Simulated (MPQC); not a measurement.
# PH3F+ (SMILES F[PH3+]) at 5 levels

Wanted: a comparison of 5 runs (HF/STO-3G, HF/3-21G, HF/def2-SVP, PBE/pcseg-1, PBE0/def2-SVP) of PH3F+. 

Program for the calculation: MPQC 2.3.1.

## 1. The structure to begin with

PH3F+: 5 atoms, total charge +1, spin state singlet. SMILES: `F[PH3+]`. Geometry: relaxed at GFN2-xTB.

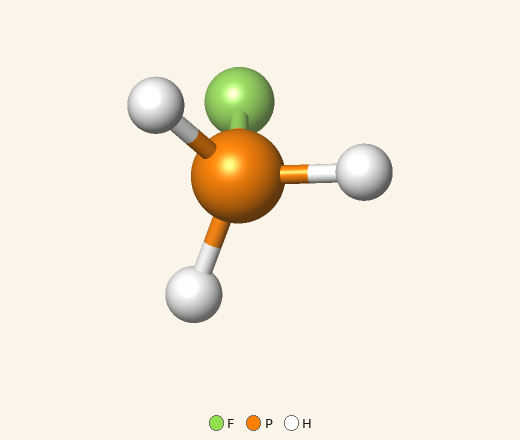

Viewed from a chosen angle; fluorine green, phosphorus orange, hydrogen white.

## 2. Energy and gradient at HF/STO-3G (run 1)

Contents of run.in:

```
% FH3P
molecule<Molecule>: (
    symmetry = c1
    unit = angstrom
    { atoms geometry } = {
        F  [ -1.365490     0.250400     0.341100 ]
        P  [ 0.122590    -0.022380    -0.030680 ]
        H  [ 0.038180    -0.428620    -1.349370 ]
        H  [ 0.486130    -1.008290     0.868130 ]
        H  [ 0.718590     1.208890     0.170830 ]
    }
)
basis<GaussianBasisSet>: (
    name = "STO-3G"
    molecule = $:molecule
    basisdir = "."
    puream = yes
)
mpqc: (
    checkpoint = no
    savestate = no
    restart = no
    do_energy = yes
    do_gradient = yes
    optimize = no
    mole<CLHF>: (
        molecule = $:molecule
        basis = $:basis
        total_charge = 1
        memory = 1000000000
        print_evals = yes
        print_npa = yes
        maxiter = 120
        value_accuracy = 1e-08
        guess_wavefunction<ExtendedHuckelWfn>: (
            molecule = $:molecule
            total_charge = 1
            multiplicity = 1
            basis<GaussianBasisSet>: (
                name = "STO-3G"
                molecule = $:molecule
            )
        )
    )
)
```

The basis set STO-3G is read from a file made from the Basis Set Exchange's data (not shown).

The run is started by

```
$ mpqc run.in > run.out
```

Log:

```text
MPQC: Massively Parallel Quantum Chemistry
[...]
  CLSCF::init: total charge = 1
[...]
  nbasis = 17
[...]
  iter     1 energy = -434.2939850072 delta = 5.40627e-01
[...]
  LUMO is    14   A =   0.064712
  total scf energy = -436.4457325046
[...]
Value of the MolecularEnergy: -436.4457325046
  Gradient of the MolecularEnergy:
      1    0.0671033335
      2   -0.0123201896
      3   -0.0167757238
      4   -0.0172515864
      5    0.0031891541
      6    0.0041095244
      7   -0.0160069649
      8    0.0036624062
      9    0.0063848054
     10   -0.0167297842
     11    0.0045409608
     12    0.0025734625
[...]
      symmetry = c1
[...]
```

Wall time 0.14 s (1 thread of Arm Neoverse V1, shared host).

## 3. Energy and gradient at HF/3-21G (run 2)

Contents of run.in:

```
molecule<Molecule>: (
    symmetry = c1
    unit = angstrom
    { atoms geometry } = {
        F  [ -1.365490       0.250400       0.341100 ]
        P  [ 0.122590      -0.022380      -0.030680 ]
        H  [ 0.038180      -0.428620      -1.349370 ]
        H  [ 0.486130      -1.008290       0.868130 ]
        H  [ 0.718590       1.208890       0.170830 ]
    }
)
basis<GaussianBasisSet>: (
    name = "3-21G"
    molecule = $:molecule
    basisdir = "."
    puream = yes
)
mpqc: (
    checkpoint = no
    savestate = no
    restart = no
    do_energy = yes
    do_gradient = yes
    optimize = no
    mole<CLHF>: (
        molecule = $:molecule
        basis = $:basis
        total_charge = 1
        memory = 1000000000
        print_evals = yes
        print_npa = yes
        maxiter = 120
        value_accuracy = 1e-08
        guess_wavefunction<CLHF>: (
            molecule = $:molecule
            total_charge = 1
            memory = 1000000000
            value_accuracy = 1e-3
            basis<GaussianBasisSet>: (
                name = "STO-3G"
                molecule = $:molecule
            )
        )
    )
)
```

The basis set 3-21G is read from a file made from the Basis Set Exchange's data (not shown).

The run is started by

```
$ mpqc run.in > run.out
```

Log:

```text
MPQC: Massively Parallel Quantum Chemistry
[...]
      CLSCF::init: total charge = 1
[...]
      nbasis = 17
[...]
      iter     1 energy = -435.9113782001 delta = 5.48410e-01
[...]
  LUMO is    14   A =  -0.145353
  total scf energy = -439.3047448266
[...]
Value of the MolecularEnergy: -439.3047448266
  Gradient of the MolecularEnergy:
      1    0.0513975290
      2   -0.0094398800
      3   -0.0128524339
      4   -0.0119526647
      5    0.0022153369
      6    0.0028439884
      7   -0.0137473932
      8    0.0018813071
      9    0.0014677153
     10   -0.0130325704
     11    0.0009166126
     12    0.0048207017
[...]
      symmetry = c1
[...]
```

Wall time 0.3 s (1 thread of Arm Neoverse V1, shared host).

## 4. Energy and forces at HF/def2-SVP (run 3)

Contents of run.in:

```
% emacs should use -*- KeyVal -*- mode
molecule<Molecule>: (
  symmetry = c1
  unit = angstrom
  { atoms geometry } = {
    F  [ -1.365490     0.250400     0.341100 ]
    P  [ 0.122590    -0.022380    -0.030680 ]
    H  [ 0.038180    -0.428620    -1.349370 ]
    H  [ 0.486130    -1.008290     0.868130 ]
    H  [ 0.718590     1.208890     0.170830 ]
  }
)
basis<GaussianBasisSet>: (
  name = "def2-SVP"
  molecule = $:molecule
  basisdir = "."
  puream = yes
)
mpqc: (
  checkpoint = no
  savestate = no
  restart = no
  do_energy = yes
  do_gradient = yes
  optimize = no
  mole<CLHF>: (
    molecule = $:molecule
    basis = $:basis
    total_charge = 1
    memory = 1000000000
    print_evals = yes
    print_npa = yes
    maxiter = 120
    value_accuracy = 1e-08
    guess_wavefunction<CLHF>: (
      molecule = $:molecule
      total_charge = 1
      memory = 1000000000
      value_accuracy = 1e-3
      basis<GaussianBasisSet>: (
        name = "STO-3G"
        molecule = $:molecule
      )
    )
  )
)
```

The basis set def2-SVP is read from a file made from the Basis Set Exchange's data (not shown).

The run is started by

```
$ mpqc -o run.out run.in
```

Log:

```text
MPQC: Massively Parallel Quantum Chemistry
[...]
      CLSCF::init: total charge = 1
[...]
      nbasis = 17
[...]
      iter     1 energy = -435.9113782001 delta = 5.48410e-01
[...]
  LUMO is    14   A =  -0.146309
  total scf energy = -441.4521217771
[...]
Value of the MolecularEnergy: -441.4521217771
  Gradient of the MolecularEnergy:
      1   -0.0142310515
      2    0.0025892713
      3    0.0035459305
      4    0.0473197567
      5   -0.0086421770
      6   -0.0119788128
      7   -0.0110106679
      8    0.0020708661
      9    0.0029904058
     10   -0.0110326591
     11    0.0020522120
     12    0.0027008891
[...]
      symmetry = c1
[...]
```

Run time: 1.5 s. Hardware: 1 thread of Arm Neoverse V1, shared host.

Run 4 isn't shown in full; the table further down has it.

## 5. Energy and forces at PBE0/def2-SVP (run 5)

Contents of input.in:

```
% emacs should use -*- KeyVal -*- mode
molecule<Molecule>: (
  symmetry = c1
  unit = bohr
  { atoms geometry } = {
    F  [ -2.58040213     0.47318742     0.64458558 ]
    P  [ 0.23166153    -0.04229207    -0.05797680 ]
    H  [ 0.07214974    -0.80997441    -2.54993974 ]
    H  [ 0.91865256    -1.90539195     1.64052794 ]
    H  [ 1.35793830     2.28447101     0.32282191 ]
  }
)
basis<GaussianBasisSet>: (
  name = "def2-SVP"
  molecule = $:molecule
  basisdir = "."
  puream = yes
)
mpqc: (
  checkpoint = no
  savestate = no
  restart = no
  do_energy = yes
  do_gradient = yes
  optimize = no
  mole<CLKS>: (
    molecule = $:molecule
    basis = $:basis
    total_charge = 1
    memory = 1000000000
    print_evals = yes
    print_npa = yes
    maxiter = 120
    value_accuracy = 1e-08
    functional<SumDenFunctional>: (
      a0 = 0.25
      coefs = [ 0.75 1 ]
      funcs: [ <PBEXFunctional>: () <PBECFunctional>: () ]
    )
    integrator<RadialAngularIntegrator>: ( grid = xfine )
    guess_wavefunction<CLHF>: (
      molecule = $:molecule
      total_charge = 1
      memory = 1000000000
      value_accuracy = 1e-3
      basis<GaussianBasisSet>: (
        name = "MINI (Huzinaga)"
        molecule = $:molecule
      )
    )
  )
)
```

The basis set def2-SVP is read from a file made from the Basis Set Exchange's data (not shown).

The run is started by

```
$ mpqc -o input.out input.in
```

Log:

```text
MPQC: Massively Parallel Quantum Chemistry
[...]
      CLSCF::init: total charge = 1
[...]
      nbasis = 17
[...]
      iter     1 energy = -438.6534436379 delta = 5.36854e-01
[...]
  Integrated electron density error = -0.000497417561
  iter     1 energy = -441.8300320240 delta = 1.78693e-01
  Integrated electron density error = -0.000135482845
  iter     2 energy = -442.1775449707 delta = 4.20568e-02
[...]
  Integrated electron density error = -0.000000130596
  iter     9 energy = -442.2703492365 delta = 1.57449e-06
  Integrated electron density error = -0.000000130596
  iter    10 energy = -442.2703492366 delta = 2.77194e-07
  Integrated electron density error = -0.000000130595
  iter    11 energy = -442.2703492366 delta = 3.13341e-08
[...]
  LUMO is    14   A =  -0.293608
  total scf energy = -442.2703492366
[...]
  Integrated electron density error = -0.000000131610
  Total Gradient:
[...]
Value of the MolecularEnergy: -442.2703492366
  Gradient of the MolecularEnergy:
      1    0.0012309646
      2   -0.0002492061
      3   -0.0003062302
      4    0.0372163818
      5   -0.0067937192
      6   -0.0094611290
      7   -0.0100214495
      8    0.0050023883
      9    0.0126220425
     10   -0.0133483382
     11    0.0092589570
     12   -0.0040182468
[...]
        symmetry = c1
[...]
```

It took 16 s on 1 thread of Arm Neoverse V1, shared host.

## 6. Overview of the runs

| run | level | starting guess | integration grid | energy (Eh) | HOMO energy (eV) | LUMO energy (eV) | HOMO–LUMO gap (eV) | wall time |
| --- | --- | --- | --- | --- | --- | --- | --- | --- |
| 1 | HF/STO-3G | huckel STO-3G | – | -436.445733 | -20.18 | 1.76 | 21.95 | 0.14 s |
| 2 | HF/3-21G | STO-3G | – | -439.304745 | -22.49 | -3.96 | 18.54 | 0.3 s |
| 3 | HF/def2-SVP | STO-3G | – | -441.452122 | -22.85 | -3.98 | 18.87 | 1.5 s |
| 4 | PBE/pcseg-1 | huckel STO-3G | xfine | -442.389938 | -16.66 | -9.15 | 7.52 | 18 s |
| 5 | PBE0/def2-SVP | MINI (Huzinaga) | xfine | -442.270349 | -18.39 | -7.99 | 10.40 | 16 s |

## 7. Summary of results

| quantity | value |
| --- | --- |
| run 5: total energy | -442.27035 Eh |
| run 5: HOMO energy | -18.39 eV |
| run 5: LUMO energy | -7.99 eV |
| run 5: HOMO–LUMO gap | 10.40 eV |
| run 5: largest force on an atom | 2.005 eV/Å |

What this shows: The HOMO–LUMO gap runs from 7.52 eV (PBE/pcseg-1) to 21.95 eV (HF/STO-3G). The two ends differ in method and basis. Totals of different functionals can't be ranked against each other. In run 1 the basis is minimal, so the values are rough. All runs together took 35 s, the longest 18 s.
